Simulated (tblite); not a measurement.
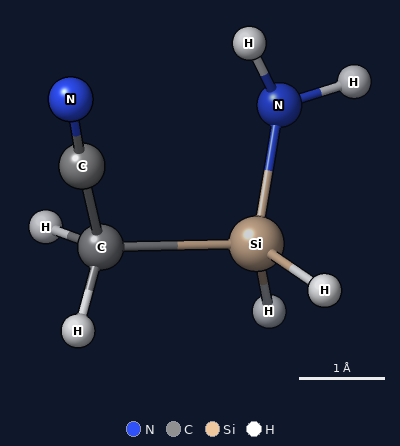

Figure 1. The starting structure (ball-and-stick view, seen at a tilt).

**Molecular dynamics of C2H6N2Si**

System: C2H6N2Si, SMILES N#CC[SiH2]N.
Method: GFN2-xTB Langevin dynamics, gas phase (tblite 0.8.0).

It belongs to a series of runs on one base structure; here: H on Si replaced by CH2CN.

The input:
```
{"job": {"kind": "md", "xc": "GFN2-xTB", "basis": "xTB", "temperature": 300, "steps": 2000, "every": 50}, "charge": 0, "multiplicity": 1}
N     -1.205984     2.435921    -0.332323
C     -1.218081     1.291296    -0.380527
C     -1.176098    -0.131644    -0.416380
Si     0.338857    -0.768848     0.575032
N      1.675126     0.033585    -0.142903
H     -1.106202    -0.453609    -1.455558
H     -2.100300    -0.526128     0.004836
H      0.506894    -2.198577     0.320874
H      0.082002    -0.512920     1.999082
H      2.611597    -0.183236     0.155766
H      1.597614     1.016830    -0.353863
```

The first line tells a small driver script what to run in tblite; the rest is the geometry in Å.

Run as:
```bash
OMP_NUM_THREADS=1 python <driver script> task.json out
```

The program's output:
```
t/fs     T/K      E/eV
    0.0   263.2   -405.17838
   25.0   151.1   -404.92045
   50.0   226.4   -404.84461
   75.0   289.1   -404.76065
  100.0   343.4   -404.86962
  125.0   257.3   -404.50932
  150.0   224.3   -404.60301
  175.0   517.8   -404.94297
  200.0   275.1   -404.58660
  225.0   241.2   -404.63558
  250.0   351.6   -404.71492
  275.0   330.5   -404.59898
  300.0   450.1   -404.76793
  325.0   489.7   -404.78449
  350.0   504.5   -404.64578
  375.0   306.9   -404.62133
  400.0   424.0   -404.58962
  425.0   425.2   -404.72380
  450.0   342.7   -404.43907
  475.0   575.6   -404.80672
  500.0   368.0   -404.58990
  525.0   526.2   -404.81286
  550.0   333.4   -404.56773
  575.0   451.5   -404.52239
  600.0   363.2   -404.40118
  625.0   391.2   -404.59717
  650.0   304.2   -404.66865
  675.0   314.9   -404.81885
  700.0   311.8   -404.88428
  725.0   281.7   -404.67720
  750.0   409.0   -404.83166
  775.0   403.0   -404.82670
  800.0   374.6   -404.63122
  825.0   292.1   -404.51318
  850.0   275.4   -404.71035
  875.0   299.3   -404.78678
  900.0   343.4   -404.72958
  925.0   322.8   -404.60810
  950.0   397.5   -404.77868
  975.0   294.2   -404.66449
 1000.0   347.0   -404.73487
```

Trajectory as extended XYZ (Å, eV, eV/Å), 9 of the 41 frames kept, from step=0 to step=40:
```
11
Properties=species:S:1:pos:R:3:forces:R:3 step=0 time_fs=0.0 energy=-405.17838 temperature=263.2
N    -1.2060    2.4359   -0.3323    0.0030  -0.0055  -0.0009
C    -1.2181    1.2913   -0.3805    0.0005  -0.0017   0.0004
C    -1.1761   -0.1316   -0.4164   -0.0022   0.0014  -0.0016
Si    0.3389   -0.7688    0.5750    0.0007   0.0015   0.0052
N     1.6751    0.0336   -0.1429   -0.0020  -0.0015  -0.0022
H    -1.1062   -0.4536   -1.4556   -0.0024   0.0030   0.0038
H    -2.1003   -0.5261    0.0048    0.0046  -0.0018  -0.0030
H     0.5069   -2.1986    0.3209    0.0001   0.0081  -0.0009
H     0.0820   -0.5129    1.9991    0.0020  -0.0030  -0.0018
H     2.6116   -0.1832    0.1558   -0.0028  -0.0045   0.0045
H     1.5976    1.0168   -0.3539   -0.0015   0.0041  -0.0036
11
Properties=species:S:1:pos:R:3:forces:R:3 step=5 time_fs=125.0 energy=-404.50932 temperature=257.3
N    -1.2584    2.3158   -0.1771   -0.3119  -2.2267  -0.4202
C    -1.3366    1.1666   -0.3664   -0.1130   3.7592   0.2733
C    -1.2544   -0.1946   -0.5400    0.0504  -3.0668   2.1315
Si    0.3666   -0.6238    0.5526    0.7057  -0.5843  -0.5779
N     1.8164    0.0116   -0.1493   -0.0031   1.5067  -2.2622
H    -1.2344   -0.5898   -1.5245    0.2439   0.1359  -0.9215
H    -2.0727   -0.8217   -0.0117    0.8753   1.2763  -0.5919
H     0.6515   -2.0959    0.8080   -0.3504   0.6663  -0.4856
H     0.0859   -0.1136    1.8660   -0.1901   0.3887   0.4894
H     2.6775    0.2246    0.3111    0.0362  -0.3998   0.8100
H     1.9046    0.6767   -0.9956   -0.9429  -1.4553   1.5552
11
Properties=species:S:1:pos:R:3:forces:R:3 step=10 time_fs=250.0 energy=-404.71492 temperature=351.6
N    -1.3027    2.4722   -0.9047    0.5742  -3.8041   1.5114
C    -1.2012    1.3624   -0.5163   -0.5114   2.3999  -1.1797
C    -1.2275   -0.0629   -0.1724    0.1879   0.5020  -0.9192
Si    0.3687   -0.7864    0.7010   -0.1542  -1.1051   0.4587
N     1.7388   -0.0499    0.0173    0.2528   0.6091  -0.4897
H    -1.3578   -0.5938   -1.1667    0.0890   0.4508   1.0474
H    -2.1396   -0.2182    0.4252    0.4149  -0.0899  -0.1512
H     0.6903   -2.2910    0.4458   -0.6530   0.9741   0.0934
H     0.2458   -0.7053    2.2093   -0.0618   0.2074  -0.7237
H     2.6631   -0.3035    0.3569   -0.4462   0.4081  -0.4117
H     1.6940    0.6883   -0.6946    0.3078  -0.5523   0.7643
11
Properties=species:S:1:pos:R:3:forces:R:3 step=15 time_fs=375.0 energy=-404.62133 temperature=306.9
N    -0.9994    2.1669   -1.1539   -0.3985  -1.1163   0.6997
C    -1.1578    1.1170   -0.6952    0.5555   0.1638  -0.4523
C    -1.1305   -0.2641   -0.2171   -1.4570   1.0147  -2.0814
Si    0.2895   -0.4300    0.9948   -0.0737  -1.6815  -0.0363
N     1.5126   -0.1120   -0.1423    2.2103   0.7890  -0.5005
H    -0.9188   -0.8571   -1.1786   -0.2964   0.5380   1.4119
H    -2.1646   -0.4945    0.1153    0.7882  -0.0923   0.0290
H     0.3807   -1.8910    1.2125    0.2287  -0.0456  -0.1942
H    -0.0485   -0.1039    2.3557    0.0319   0.9677   0.4019
H     2.5099   -0.3115    0.0631   -1.0020  -0.0325   0.1025
H     1.5685    0.7034   -0.7737   -0.5872  -0.5049   0.6197
11
Properties=species:S:1:pos:R:3:forces:R:3 step=20 time_fs=500.0 energy=-404.58990 temperature=368.0
N    -0.9543    2.2193   -1.2328    0.2404  -2.8354   0.6986
C    -1.0327    1.1375   -0.7932   -1.4573   1.7970   0.6348
C    -1.3702   -0.0328    0.0394    1.7739   1.2813  -0.8724
Si    0.2608   -0.5356    0.8832    0.2917  -1.8010  -0.3970
N     1.6411   -0.1719   -0.0417    2.1497  -0.3695  -1.2065
H    -1.6096   -0.8786   -0.5627   -0.6900  -0.2946  -0.5225
H    -2.0679    0.1542    0.8434   -0.3809   0.3299  -0.4344
H     0.0716   -2.0434    1.1204    0.2348   0.8658  -0.1694
H     0.4244    0.1190    2.1117    0.0150   0.6851   1.3613
H     2.5505   -0.7208   -0.0357   -1.8194   0.8842   0.2095
H     1.7028    0.4997   -0.8194   -0.3579  -0.5428   0.6979
11
Properties=species:S:1:pos:R:3:forces:R:3 step=25 time_fs=625.0 energy=-404.59717 temperature=391.2
N    -0.7768    2.2915   -1.0723   -1.4357  -3.6048   1.5143
C    -1.1503    1.2511   -0.6474    1.1667   2.6484  -0.7397
C    -1.3919   -0.0889   -0.1596    1.3793   1.1334   0.8819
Si    0.2722   -0.7154    0.8284    0.0004  -0.3145  -2.7512
N     1.6123    0.0615   -0.0027   -0.7241  -0.3199   0.4321
H    -1.5639   -0.6552   -1.0470   -0.2730  -0.7034  -0.2882
H    -2.1763   -0.2006    0.6048    0.0642   0.3498  -0.7226
H     0.1001   -2.2167    0.6861    0.4615   0.6545  -0.1840
H    -0.0556   -0.5355    2.1817    0.0150   0.5712   1.4311
H     2.5943   -0.2442   -0.0604   -1.0771   0.3988   0.1930
H     1.4201    1.0077   -0.3623    0.4228  -0.8135   0.2332
11
Properties=species:S:1:pos:R:3:forces:R:3 step=30 time_fs=750.0 energy=-404.83166 temperature=409.0
N    -1.3043    2.5076   -0.3808    0.6120  -0.9342   0.0307
C    -1.1226    1.3704   -0.3032   -0.8938   1.4278   0.1002
C    -1.2222   -0.0407   -0.2011    0.6172  -0.2642   1.0329
Si    0.3692   -0.8429    0.5221    0.2540  -0.1379   0.0710
N     1.6606    0.0038   -0.2463    0.7605  -0.2943  -0.2272
H    -1.3514   -0.3944   -1.2068   -0.6326  -0.4617  -0.2244
H    -2.0221   -0.2537    0.5455    0.2295  -0.0565  -1.0116
H     0.2837   -2.3474    0.5977   -0.0446   0.5691  -0.4168
H     0.5257   -0.4584    1.9104    0.0014   0.1825   0.2930
H     2.5880   -0.1237    0.1469   -0.2596   0.0283   0.2910
H     1.8536    0.0660   -1.2409   -0.6439  -0.0589   0.0611
11
Properties=species:S:1:pos:R:3:forces:R:3 step=35 time_fs=875.0 energy=-404.78678 temperature=299.3
N    -1.6529    2.2650   -0.0612   -0.5890   1.5552   0.4017
C    -1.4002    1.2000   -0.3562    0.6106  -0.6887  -0.2154
C    -0.9355   -0.0947   -0.6632   -0.7842  -0.2871   0.6350
Si    0.4091   -0.6498    0.5465    0.0252  -0.1430  -0.2789
N     1.8147    0.0226   -0.1073    0.5290  -0.2720  -0.4942
H    -0.4417   -0.0786   -1.6126   -0.1105  -0.1434  -0.7479
H    -1.8110   -0.7480   -0.6189    0.2243  -0.1523  -0.3097
H     0.5992   -2.0513    0.3859    0.0095  -1.0477  -0.3859
H     0.3061   -0.5483    1.9459   -0.4811   0.5537   1.3062
H     2.1065    0.9742   -0.0519    0.1917   0.1953   0.0594
H     2.5456   -0.6484   -0.2653    0.3746   0.4302   0.0296
11
Properties=species:S:1:pos:R:3:forces:R:3 step=40 time_fs=1000.0 energy=-404.73487 temperature=347.0
N    -2.1331    2.2066   -0.1869    1.1072  -2.9782  -0.2694
C    -1.6504    1.1487   -0.3219    0.0602   1.5644   0.1215
C    -0.8556   -0.0728   -0.5880   -1.0812   1.0097   0.3318
Si    0.6068   -0.4031    0.6306   -2.3823  -0.0567   2.0300
N     2.0269   -0.4562   -0.2554    0.2306  -0.1945  -0.8555
H    -0.4028    0.1261   -1.5569   -0.2109  -0.2655  -0.2907
H    -1.5532   -0.9318   -0.6308    0.4606   0.4851  -0.1025
H     0.2909   -1.6742    1.3766    0.3204   0.2981  -0.5438
H     0.4345    0.5981    1.7349    0.3371  -0.1087  -0.4888
H     2.0001   -0.1574   -1.2111    0.1032   0.0470  -0.3570
H     2.8325   -0.1035    0.1848    1.0553   0.1993   0.4244
```

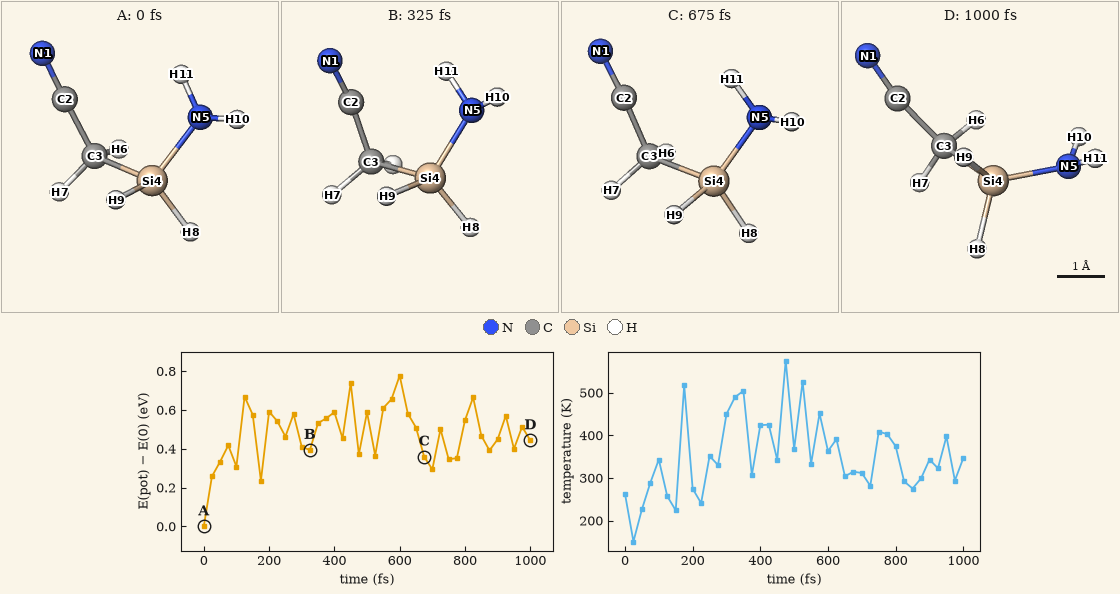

Figure 2. Frames of the molecular dynamics (ball-and-stick, seen at a tilt) above the curves, on which the letters mark them. The trajectory kept here has 41 frames over 1000 fs. The temperature starts at 263 K, ranges from 151 to 576 K and averages 353 K over the second half. The potential energy ends 0.444 eV above its first value. After an unweighted best fit of the last frame on the first, the root-mean-square displacement is 1.00 Å, and H11 has moved furthest (1.76 Å).

Summary:

```json
{"quantity": "outcome", "value": "finished"}
{"quantity": "mean temperature over the second half", "value": "353 K"}
{"quantity": "trajectory", "value": "41 frames kept, 1000 fs"}
{"quantity": "hardware", "value": "1 CPU thread, shared host"}
{"quantity": "wall time", "value": "26 s"}
{"quantity": "peak memory", "value": "0.19 GiB"}
```
